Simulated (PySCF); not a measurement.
**C3H6F2Si: core binding energies at several levels of theory**

How much do the core binding energies of C3H6F2Si (`FC(F)[C@H]1C[SiH2]1`) depend on the level of theory, and what does each level cost?

Computed with PySCF 2.14.0, with density-fitted response routines of our own, on a single molecule in the gas phase. Atoms are numbered from 0 throughout.

**1. The starting structure**

12 atoms, charge 0, multiplicity 1; geometry from: GFN2-xTB. The atoms were then displaced at random by about 0.01 Å, so the start is not that level's minimum.

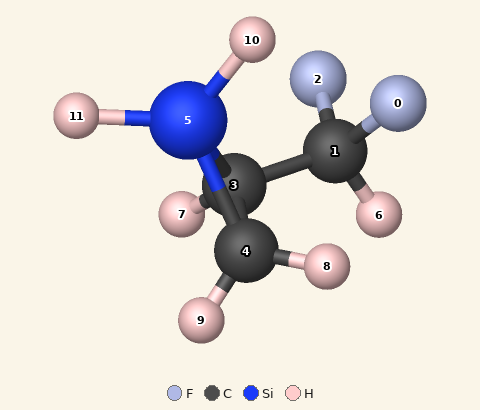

As it starts; fluorine light blue, carbon dark grey, silicon blue, hydrogen pink, atoms numbered.

**2. Relaxing the molecule at PBE0-D3(BJ)/def2-SVP**

Job settings and geometry (Å):

```
{"job": {"xc": "PBE0", "basis": "def2-SVP", "d3": "d3bj", "grid": 1, "shake": 0.01, "kind": "geom"}, "charge": 0, "multiplicity": 1}
F     -1.281980    -0.755800     1.314270
C     -1.486130    -0.165280     0.084600
F     -2.200770    -1.075590    -0.651370
C     -0.138720     0.164400    -0.565850
C      0.809460     0.973770     0.278410
Si     1.398770    -0.766710    -0.075980
H     -2.134590     0.708210     0.232500
H     -0.314690     0.517800    -1.580210
H      0.457450     1.239790     1.298400
H      1.249720     1.832790    -0.194970
H      1.295400    -1.770790     0.978820
H      2.385770    -0.930860    -1.127650
```

The run is started by

```
$ OMP_NUM_THREADS=1 python probes_run.py task.json out
```

This one command runs all jobs of the session in turn.

The program printed:

```text
step   0  E = -606.28960234  max force = 0.036775
step   1  E = -606.29338316  max force = 0.007252
step   2  E = -606.29389097  max force = 0.004273
step   3  E = -606.29402535  max force = 0.001552
step   4  E = -606.29407932  max force = 0.000916
step   5  E = -606.29410189  max force = 0.001125
step   6  E = -606.29411876  max force = 0.000656
step   7  E = -606.29412455  max force = 0.000501
step   8  E = -606.29412672  max force = 0.000846
step   9  E = -606.29412762  max force = 0.001080
step  10  E = -606.29413295  max force = 0.000632
step  11  E = -606.29413655  max force = 0.000327
optimisation converged
```

It took 61 s on 1 thread of Arm Neoverse V1, shared host; peak memory 0.48 GiB.

Along the way:

| step | energy from step 0 (eV) | largest force component (eV/Å) |
| --- | --- | --- |
| 0 | 0.0000 | 1.8910 |
| 1 | -0.1029 | 0.3729 |
| 2 | -0.1167 | 0.2197 |
| 3 | -0.1204 | 0.0798 |
| 4 | -0.1218 | 0.0471 |
| 5 | -0.1224 | 0.0578 |
| 6 | -0.1229 | 0.0337 |
| 7 | -0.1231 | 0.0258 |
| 8 | -0.1231 | 0.0435 |
| 9 | -0.1231 | 0.0555 |
| 10 | -0.1233 | 0.0325 |
| 11 | -0.1234 | 0.0168 |

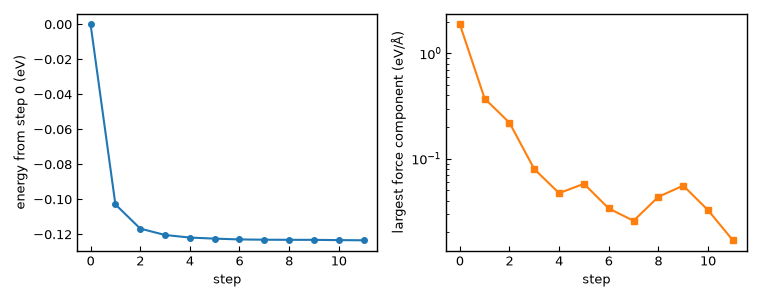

Energy and force, step by step.

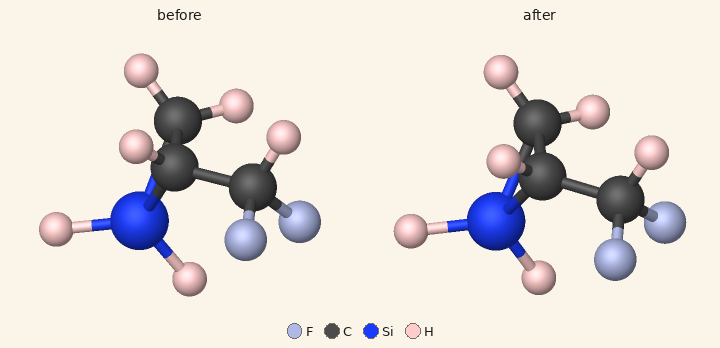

Before and after, at one scale.

Close pairs (by a distance rule), those that changed most:

| bond | before (Å) | after (Å) | change (Å) |
| --- | --- | --- | --- |
| C1–C3 | 1.532 | 1.494 | -0.038 |
| Si5–H11 | 1.452 | 1.483 | +0.031 |
| C3–C4 | 1.506 | 1.536 | +0.031 |
| C1–F2 | 1.372 | 1.351 | -0.021 |
| Si5–H10 | 1.460 | 1.480 | +0.020 |
| C4–H9 | 1.075 | 1.095 | +0.020 |
| F0–C1 | 1.379 | 1.360 | -0.019 |
| C4–H8 | 1.111 | 1.096 | -0.015 |

The final coordinates are the input of the step that follows.

| at the end point | value |
| --- | --- |
| point group (found at 0.08 Å tolerance) | C1 |
| rotational constants (GHz, main isotopes) | 4.989, 1.930, 1.838 |
| dipole moment (D) | 1.96 |

**3. Core holes by ΔSCF: SCAN, X2C**

Job settings and geometry (Å):

```
{"job": {"kind": "xps"}, "charge": 0, "multiplicity": 1}
F     -1.168566    -0.647517     1.483033
C     -1.482882    -0.259275     0.217887
F     -2.096213    -1.298020    -0.390157
C     -0.245428     0.130914    -0.522702
C      0.762242     1.046704     0.188608
Si     1.416337    -0.656128    -0.183903
H     -2.218572     0.562570     0.304552
H     -0.459755     0.384270    -1.567622
H      0.536649     1.253984     1.241250
H      1.112479     1.929160    -0.356192
H      1.571053    -1.630165     0.919684
H      2.316005    -0.843443    -1.347799
```

Level: delta-SCF UKS SCAN, pcX-2 on the ionised atom, pcseg-1 elsewhere, spin-free X2C.

The program printed:

```text
ground state, core basis on atom 0 (F), 149 functions
  cycle   1  E = -607.60835454  |g| = 7.65e-01
  cycle   2  E = -607.42021677  |g| = 1.26e+00
  cycle   3  E = -607.71346677  |g| = 7.65e-02
  cycle   4  E = -607.71417513  |g| = 5.47e-02
  cycle   5  E = -607.71463645  |g| = 9.92e-03
  cycle   6  E = -607.71465602  |g| = 2.63e-03
  cycle   7  E = -607.71465640  |g| = 1.53e-03
  cycle   8  E = -607.71465826  |g| = 2.15e-04
  E(ground) = -607.74686807 Eh
hole in F 1s of atom 0
  cycle   1  E = -581.35251183  |g| = 2.58e+00
  cycle   2  E = -580.68159283  |g| = 2.40e+00
  cycle   3  E = -582.00875123  |g| = 6.95e-01
  cycle   4  E = -582.18285875  |g| = 3.77e-01
  cycle   5  E = -582.23807557  |g| = 1.10e-01
  cycle   6  E = -582.24124636  |g| = 4.80e-02
  cycle   7  E = -582.24208003  |g| = 9.76e-03
  cycle   8  E = -582.24211677  |g| = 4.65e-03
  cycle   9  E = -582.24212948  |g| = 5.93e-04
  cycle  10  E = -582.24213109  |g| = 2.40e-04
  E(ion) = -582.28110816 Eh   <S^2> = 0.7571   hole on atom = 1.000   binding energy = 692.959 eV
ground state, core basis on atom 1 (C), 149 functions
  cycle   1  E = -607.67764776  |g| = 9.89e-02
  cycle   2  E = -607.67550652  |g| = 1.41e-01
  cycle   3  E = -607.67857937  |g| = 2.02e-02
  cycle   4  E = -607.67863883  |g| = 7.60e-03
  cycle   5  E = -607.67865272  |g| = 1.15e-03
  cycle   6  E = -607.67865180  |g| = 2.93e-04
  E(ground) = -607.70791405 Eh
hole in C 1s of atom 1
  cycle   1  E = -596.27245429  |g| = 1.50e+00
  cycle   2  E = -590.25712352  |g| = 3.38e+00
  cycle   3  E = -596.48365512  |g| = 8.52e-01
  cycle   4  E = -596.71294510  |g| = 5.55e-01
  cycle   5  E = -596.81105081  |g| = 1.40e-01
  cycle   6  E = -596.81784298  |g| = 5.33e-02
  cycle   7  E = -596.81911620  |g| = 1.74e-02
  cycle   8  E = -596.81921337  |g| = 8.21e-03
  cycle   9  E = -596.81924073  |g| = 3.29e-03
  cycle  10  E = -596.81924666  |g| = 1.32e-03
  cycle  11  E = -596.81924646  |g| = 4.68e-04
  E(ion) = -596.85063847 Eh   <S^2> = 0.7714   hole on atom = 1.000   binding energy = 295.442 eV
ground state, core basis on atom 2 (F), 149 functions
  cycle   1  E = -607.71535692  |g| = 1.17e-01
  cycle   2  E = -607.71505725  |g| = 5.88e-02
  cycle   3  E = -607.71495422  |g| = 6.48e-02
  cycle   4  E = -607.71553001  |g| = 4.94e-03
  cycle   5  E = -607.71553381  |g| = 6.82e-04
  cycle   6  E = -607.71553497  |g| = 2.59e-04
  E(ground) = -607.74773484 Eh
hole in F 1s of atom 2
  cycle   1  E = -581.35451174  |g| = 2.58e+00
  cycle   2  E = -580.29970790  |g| = 2.51e+00
  cycle   3  E = -581.82991271  |g| = 9.00e-01
  cycle   4  E = -582.17982687  |g| = 3.90e-01
  cycle   5  E = -582.23720587  |g| = 1.42e-01
  cycle   6  E = -582.24367388  |g| = 5.35e-02
  cycle   7  E = -582.24467293  |g| = 1.32e-02
  cycle   8  E = -582.24475050  |g| = 5.13e-03
  cycle   9  E = -582.24476519  |g| = 1.34e-03
  cycle  10  E = -582.24476567  |g| = 6.07e-04
  cycle  11  E = -582.24476572  |g| = 2.26e-04
  E(ion) = -582.28398109 Eh   <S^2> = 0.7574   hole on atom = 1.000   binding energy = 692.904 eV
ground state, core basis on atom 3 (C), 149 functions
  cycle   1  E = -607.67243836  |g| = 9.21e-02
  cycle   2  E = -607.67081132  |g| = 1.25e-01
  cycle   3  E = -607.67318099  |g| = 2.11e-02
  cycle   4  E = -607.67323994  |g| = 8.73e-03
  cycle   5  E = -607.67325684  |g| = 9.88e-04
  cycle   6  E = -607.67325563  |g| = 2.88e-04
  E(ground) = -607.70389794 Eh
hole in C 1s of atom 3
  cycle   1  E = -596.41054388  |g| = 1.52e+00
  cycle   2  E = -595.43355746  |g| = 2.04e+00
  cycle   3  E = -596.93029207  |g| = 4.06e-01
  cycle   4  E = -596.97270363  |g| = 2.60e-01
  cycle   5  E = -596.99281482  |g| = 6.20e-02
  cycle   6  E = -596.99418157  |g| = 8.44e-03
  cycle   7  E = -596.99421856  |g| = 6.07e-03
  cycle   8  E = -596.99424075  |g| = 2.52e-03
  cycle   9  E = -596.99424449  |g| = 1.56e-03
  cycle  10  E = -596.99424725  |g| = 6.80e-04
  cycle  11  E = -596.99424713  |g| = 2.70e-04
  E(ion) = -597.02434935 Eh   <S^2> = 0.7732   hole on atom = 1.000   binding energy = 290.605 eV
ground state, core basis on atom 4 (C), 149 functions
  cycle   1  E = -607.67229141  |g| = 5.74e-02
  cycle   2  E = -607.67223388  |g| = 2.18e-02
  cycle   3  E = -607.67220032  |g| = 2.47e-02
  cycle   4  E = -607.67234890  |g| = 3.24e-03
  cycle   5  E = -607.67235072  |g| = 4.36e-04
  E(ground) = -607.70267062 Eh
hole in C 1s of atom 4
  cycle   1  E = -596.41665480  |g| = 1.51e+00
  cycle   2  E = -595.60736012  |g| = 1.91e+00
  cycle   3  E = -596.94668434  |g| = 3.58e-01
  cycle   4  E = -596.98795781  |g| = 1.85e-01
  cycle   5  E = -596.99756004  |g| = 7.12e-02
  cycle   6  E = -596.99915965  |g| = 1.52e-02
  cycle   7  E = -596.99924390  |g| = 7.16e-03
  cycle   8  E = -596.99926693  |g| = 2.66e-03
  cycle   9  E = -596.99926961  |g| = 1.46e-03
  cycle  10  E = -596.99927234  |g| = 6.26e-04
  cycle  11  E = -596.99927205  |g| = 2.58e-04
  E(ion) = -597.02877010 Eh   <S^2> = 0.7717   hole on atom = 1.000   binding energy = 290.452 eV
ground state, core basis on atom 5 (Si), 160 functions
  cycle   1  E = -607.76606024  |g| = 2.87e-01
  cycle   2  E = -607.76609292  |g| = 3.77e-02
  cycle   3  E = -607.76596672  |g| = 3.53e-02
  cycle   4  E = -607.76622004  |g| = 1.20e-02
  cycle   5  E = -607.76625795  |g| = 1.76e-03
  cycle   6  E = -607.76625718  |g| = 3.29e-04
  E(ground) = -607.75532224 Eh
hole in Si 1s of atom 5
  cycle   1  E = -538.83444811  |g| = 4.35e+00
  cycle   2  E = -538.90005241  |g| = 2.15e+00
  cycle   3  E = -539.44545858  |g| = 8.31e-01
  cycle   4  E = -539.80602348  |g| = 3.85e-01
  cycle   5  E = -539.88404926  |g| = 1.66e-01
  cycle   6  E = -539.89718357  |g| = 4.28e-02
  cycle   7  E = -539.89765225  |g| = 2.10e-02
  cycle   8  E = -539.89781009  |g| = 5.61e-03
  cycle   9  E = -539.89782088  |g| = 1.64e-03
  cycle  10  E = -539.89782211  |g| = 5.43e-04
  cycle  11  E = -539.89782235  |g| = 3.73e-04
  E(ion) = -539.89481171 Eh   <S^2> = 0.7531   hole on atom = 1.000   binding energy = 1846.579 eV
hole in Si 2p of atom 5
  cycle   1  E = -603.49253318  |g| = 1.24e+00
  cycle   2  E = -603.31445854  |g| = 1.13e+00
  cycle   3  E = -603.75042115  |g| = 3.21e-01
  cycle   4  E = -603.80618983  |g| = 1.51e-01
  cycle   5  E = -603.81748320  |g| = 6.17e-02
  cycle   6  E = -603.81921663  |g| = 1.37e-02
  cycle   7  E = -603.81926575  |g| = 6.19e-03
  cycle   8  E = -603.81927791  |g| = 1.57e-03
  cycle   9  E = -603.81927872  |g| = 4.25e-04
  E(ion) = -603.81952907 Eh   <S^2> = 0.7518   hole on atom = 1.002   binding energy = 107.098 eV
  2p3/2 = 106.870 eV   2p1/2 = 107.494 eV
```

Run time: 46 s. Hardware: 1 thread of Arm Neoverse V1, shared host; peak memory 0.55 GiB.

Binding energies by hole, beside the orbital energy of the ground state; the difference holds orbital relaxation and, for a density functional, its self-interaction error:

```
       hole  stands for                                       environment  ΔSCF (eV; 2p as the shell's mean)  −ε (eV)   ⟨S²⟩
  F1s on F0          F0                           fluorine of a CF2 group                             692.96    666.9  0.757
  C1s on C1          C1                              sp3 CH bonded to 2 F                             295.44    278.0  0.771
  F1s on F2          F2                           fluorine of a CF2 group                             692.90    666.9  0.757
  C1s on C3          C3                        three-membered-ring carbon                             290.61    274.1  0.773
  C1s on C4          C4                        three-membered-ring carbon                             290.45    273.9  0.772
Si1s on Si5         Si5  silicon bonded to 2 C, 2 H, in a 3-membered ring                            1846.58   1793.5  0.753
Si2p on Si5         Si5  silicon bonded to 2 C, 2 H, in a 3-membered ring                             107.08     96.4  0.752
```

With the spin-orbit splitting: Si5 2p3/2 106.87, 2p1/2 107.49 eV. The table gives each 2p level as the mean over the whole 2p shell (two parts 2p3/2, one part 2p1/2), which differs a little from the single hole in the log.

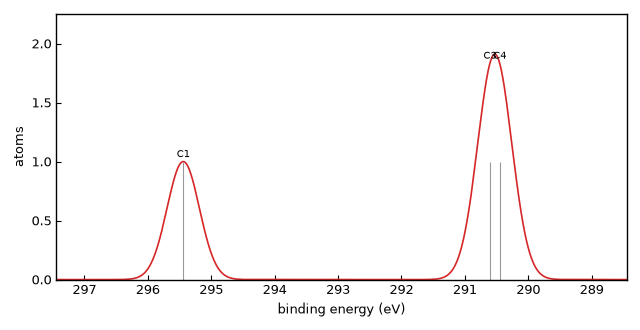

The C1s photoelectron lines, weighted by the number of atoms. Lines are broadened to a width of 0.60 eV (Gaussian).

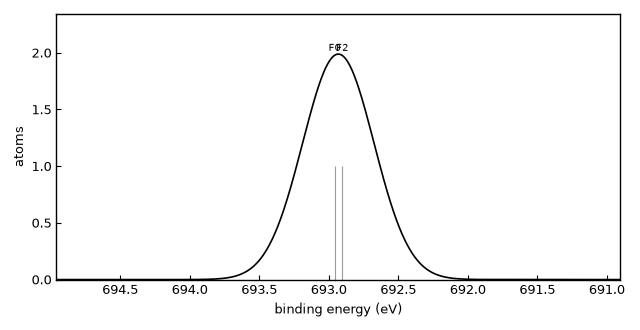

The F1s photoelectron lines, weighted by the number of atoms. Lines are broadened to a width of 0.60 eV (Gaussian).

**4. Core-electron binding energies: B3LYP, X2C**

The job, as its differences from that of step 3:

```diff
@@ -1,2 +1,2 @@
-{"job": {"kind": "xps"}, "charge": 0, "multiplicity": 1}
+{"job": {"kind": "xps", "xc": "B3LYP"}, "charge": 0, "multiplicity": 1}
 F     -1.168566    -0.647517     1.483033
```

Method: delta-SCF UKS B3LYP, pcX-2 on the ionised atom, pcseg-1 elsewhere, spin-free X2C.

The program printed:

```text
ground state, core basis on atom 0 (F), 149 functions
  cycle   1  E = -607.74846279  |g| = 7.34e-01
  cycle   2  E = -607.63481160  |g| = 1.11e+00
  cycle   3  E = -607.84480297  |g| = 5.27e-02
  cycle   4  E = -607.84502213  |g| = 3.84e-02
  cycle   5  E = -607.84528237  |g| = 6.03e-03
  cycle   6  E = -607.84528922  |g| = 1.58e-03
  cycle   7  E = -607.84528904  |g| = 3.83e-04
  E(ground) = -607.84564561 Eh
hole in F 1s of atom 0
  cycle   1  E = -581.49375979  |g| = 2.60e+00
  cycle   2  E = -581.29036919  |g| = 2.23e+00
  cycle   3  E = -582.31075920  |g| = 4.61e-01
  cycle   4  E = -582.35217972  |g| = 3.19e-01
  cycle   5  E = -582.39072546  |g| = 5.04e-02
  cycle   6  E = -582.39136642  |g| = 2.24e-02
  cycle   7  E = -582.39156411  |g| = 4.01e-03
  cycle   8  E = -582.39157261  |g| = 1.53e-03
  cycle   9  E = -582.39157325  |g| = 2.19e-04
  E(ion) = -582.39184633 Eh   <S^2> = 0.7549   hole on atom = 1.000   binding energy = 692.633 eV
ground state, core basis on atom 1 (C), 149 functions
  cycle   1  E = -607.80217001  |g| = 7.83e-02
  cycle   2  E = -607.80114838  |g| = 1.04e-01
  cycle   3  E = -607.80287530  |g| = 1.05e-02
  cycle   4  E = -607.80288958  |g| = 4.62e-03
  cycle   5  E = -607.80289554  |g| = 4.55e-04
  E(ground) = -607.80277922 Eh
hole in C 1s of atom 1
  cycle   1  E = -596.40151504  |g| = 1.51e+00
  cycle   2  E = -592.70024702  |g| = 3.04e+00
  cycle   3  E = -596.75996694  |g| = 6.14e-01
  cycle   4  E = -596.88114918  |g| = 4.09e-01
  cycle   5  E = -596.93813241  |g| = 1.02e-01
  cycle   6  E = -596.94206573  |g| = 2.54e-02
  cycle   7  E = -596.94236949  |g| = 7.35e-03
  cycle   8  E = -596.94239540  |g| = 2.75e-03
  cycle   9  E = -596.94240184  |g| = 9.99e-04
  cycle  10  E = -596.94240274  |g| = 7.82e-04
  cycle  11  E = -596.94240353  |g| = 2.56e-04
  E(ion) = -596.94228662 Eh   <S^2> = 0.7615   hole on atom = 1.000   binding energy = 295.529 eV
ground state, core basis on atom 2 (F), 149 functions
  cycle   1  E = -607.84612217  |g| = 8.37e-02
  cycle   2  E = -607.84589251  |g| = 5.31e-02
  cycle   3  E = -607.84607304  |g| = 3.88e-02
  cycle   4  E = -607.84628635  |g| = 1.95e-03
  cycle   5  E = -607.84628702  |g| = 6.84e-04
  cycle   6  E = -607.84628559  |g| = 4.57e-05
  E(ground) = -607.84650661 Eh
hole in F 1s of atom 2
  cycle   1  E = -581.49710056  |g| = 2.60e+00
  cycle   2  E = -581.32844667  |g| = 2.22e+00
  cycle   3  E = -582.31055576  |g| = 4.68e-01
  cycle   4  E = -582.34472616  |g| = 3.46e-01
  cycle   5  E = -582.39352075  |g| = 3.70e-02
  cycle   6  E = -582.39383477  |g| = 1.94e-02
  cycle   7  E = -582.39398128  |g| = 3.50e-03
  cycle   8  E = -582.39398805  |g| = 1.33e-03
  cycle   9  E = -582.39398836  |g| = 1.99e-04
  E(ion) = -582.39414901 Eh   <S^2> = 0.7549   hole on atom = 1.000   binding energy = 692.594 eV
ground state, core basis on atom 3 (C), 149 functions
  cycle   1  E = -607.79735020  |g| = 6.34e-02
  cycle   2  E = -607.79673467  |g| = 7.74e-02
  cycle   3  E = -607.79772948  |g| = 1.27e-02
  cycle   4  E = -607.79775710  |g| = 3.17e-03
  cycle   5  E = -607.79776094  |g| = 4.54e-04
  E(ground) = -607.79807442 Eh
hole in C 1s of atom 3
  cycle   1  E = -596.54171243  |g| = 1.53e+00
  cycle   2  E = -595.77502392  |g| = 1.94e+00
  cycle   3  E = -597.07799006  |g| = 3.17e-01
  cycle   4  E = -597.10788368  |g| = 1.73e-01
  cycle   5  E = -597.11681070  |g| = 3.76e-02
  cycle   6  E = -597.11733893  |g| = 4.85e-03
  cycle   7  E = -597.11735071  |g| = 2.16e-03
  cycle   8  E = -597.11735445  |g| = 8.97e-04
  cycle   9  E = -597.11735455  |g| = 4.73e-04
  E(ion) = -597.11765202 Eh   <S^2> = 0.7611   hole on atom = 1.000   binding energy = 290.629 eV
ground state, core basis on atom 4 (C), 149 functions
  cycle   1  E = -607.79692364  |g| = 4.43e-02
  cycle   2  E = -607.79685617  |g| = 2.54e-02
  cycle   3  E = -607.79693369  |g| = 1.76e-02
  cycle   4  E = -607.79700473  |g| = 1.84e-03
  cycle   5  E = -607.79700427  |g| = 3.19e-04
  E(ground) = -607.79736383 Eh
hole in C 1s of atom 4
  cycle   1  E = -596.54704116  |g| = 1.52e+00
  cycle   2  E = -595.90121495  |g| = 1.83e+00
  cycle   3  E = -597.08993266  |g| = 2.78e-01
  cycle   4  E = -597.11838768  |g| = 9.95e-02
  cycle   5  E = -597.12134301  |g| = 3.87e-02
  cycle   6  E = -597.12182747  |g| = 7.19e-03
  cycle   7  E = -597.12185022  |g| = 2.29e-03
  cycle   8  E = -597.12185324  |g| = 9.34e-04
  cycle   9  E = -597.12185489  |g| = 5.23e-04
  cycle  10  E = -597.12185536  |g| = 1.20e-04
  E(ion) = -597.12222682 Eh   <S^2> = 0.7614   hole on atom = 1.000   binding energy = 290.485 eV
ground state, core basis on atom 5 (Si), 160 functions
  cycle   1  E = -607.86370499  |g| = 1.64e-01
  cycle   2  E = -607.86379884  |g| = 3.49e-02
  cycle   3  E = -607.86383501  |g| = 2.07e-02
  cycle   4  E = -607.86389738  |g| = 6.40e-03
  cycle   5  E = -607.86390672  |g| = 9.58e-04
  cycle   6  E = -607.86390940  |g| = 1.12e-04
  E(ground) = -607.86436305 Eh
hole in Si 1s of atom 5
  cycle   1  E = -538.97056605  |g| = 4.39e+00
  cycle   2  E = -539.24477621  |g| = 2.04e+00
  cycle   3  E = -539.78038714  |g| = 6.88e-01
  cycle   4  E = -539.99018363  |g| = 3.26e-01
  cycle   5  E = -540.04732926  |g| = 1.07e-01
  cycle   6  E = -540.05282164  |g| = 1.96e-02
  cycle   7  E = -540.05291753  |g| = 9.38e-03
  cycle   8  E = -540.05295064  |g| = 1.35e-03
  cycle   9  E = -540.05295181  |g| = 4.36e-04
  E(ion) = -540.05345062 Eh   <S^2> = 0.7521   hole on atom = 1.000   binding energy = 1845.229 eV
hole in Si 2p of atom 5
  cycle   1  E = -603.59852294  |g| = 1.23e+00
  cycle   2  E = -603.56118944  |g| = 1.03e+00
  cycle   3  E = -603.89633256  |g| = 2.30e-01
  cycle   4  E = -603.92289993  |g| = 1.13e-01
  cycle   5  E = -603.92922229  |g| = 3.60e-02
  cycle   6  E = -603.92982083  |g| = 6.81e-03
  cycle   7  E = -603.92983730  |g| = 1.60e-03
  cycle   8  E = -603.92983840  |g| = 6.11e-04
  cycle   9  E = -603.92983804  |g| = 2.17e-04
  E(ion) = -603.93035248 Eh   <S^2> = 0.7523   hole on atom = 1.002   binding energy = 107.050 eV
  2p3/2 = 106.856 eV   2p1/2 = 107.475 eV
```

Wall time 54 s (1 thread of Arm Neoverse V1, shared host); peak memory 0.6 GiB.

The holes in one table. −ε is the ground-state orbital energy:

```csv
hole,stands for,environment,ΔSCF (eV; 2p as the shell's mean),−ε (eV),⟨S²⟩
F1s on F0,F0,fluorine of a CF2 group,692.63,672.4,0.755
C1s on C1,C1,sp3 CH bonded to 2 F,295.53,281.4,0.761
F1s on F2,F2,fluorine of a CF2 group,692.59,672.3,0.755
C1s on C3,C3,three-membered-ring carbon,290.63,277.4,0.761
C1s on C4,C4,three-membered-ring carbon,290.49,277.2,0.761
Si1s on Si5,Si5,"silicon bonded to 2 C, 2 H, in a 3-membered ring",1845.23,1803.0,0.752
Si2p on Si5,Si5,"silicon bonded to 2 C, 2 H, in a 3-membered ring",107.06,99.0,0.752
```

With the spin-orbit splitting: Si5 2p3/2 106.86, 2p1/2 107.47 eV. The table gives each 2p level as the mean over the whole 2p shell (two parts 2p3/2, one part 2p1/2), which differs a little from the single hole in the log.

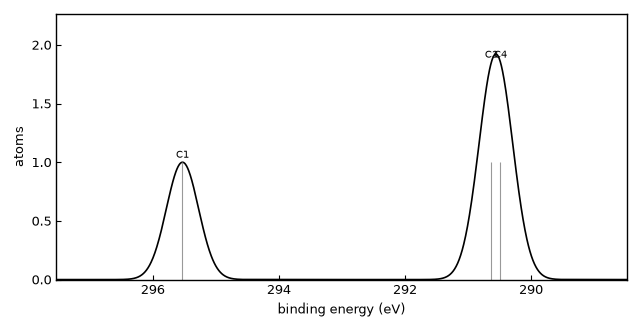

The C1s photoelectron lines, weighted by the number of atoms. Lines are broadened to a width of 0.60 eV (Gaussian).

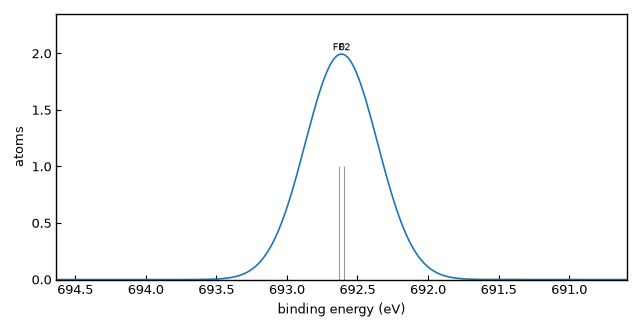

The F1s photoelectron lines, weighted by the number of atoms. Lines are broadened to a width of 0.60 eV (Gaussian).

(Part 1 of 4 ends here.)
